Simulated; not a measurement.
# Layer-resolved density of states of Al₂O₃ (0001), 8 units

The density of states of Al₂O₃ (0001), 8 units, projected onto the atoms of each layer (PBE, 6 × 6 k-points in the plane). Symbols along the top name the layers, the dashed line is the valence edge. The brightest or darkest 1 % of values share one colour.

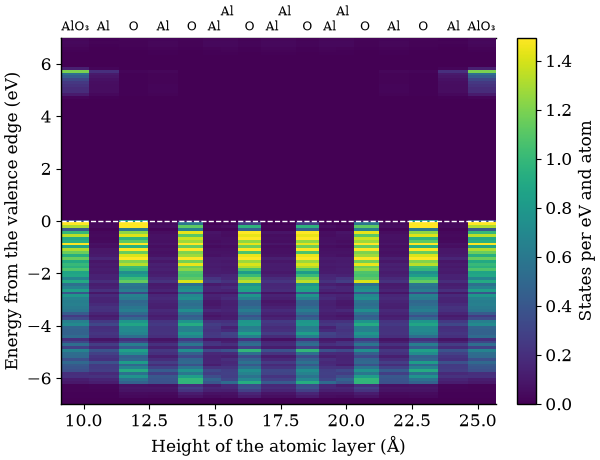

On this mesh of k-points the gap is 4.69 eV, and no layer has states in it. In the top 1 eV of the valence band the O layers at 11.9 and 22.9 Å have the most states per atom (1.28 per eV), in the lowest 1 eV of the conduction band the AlO₃ layers at 9.7 and 25.1 Å (0.25).

Unless a measurement is named, the values are calculated.

Measured cost: 33 s on 4 threads of Arm Neoverse V2, shared host (SCF and DOS, PBE, Al2O3, 40 atoms, k-mesh 6×6×1, cutoff 420 eV).
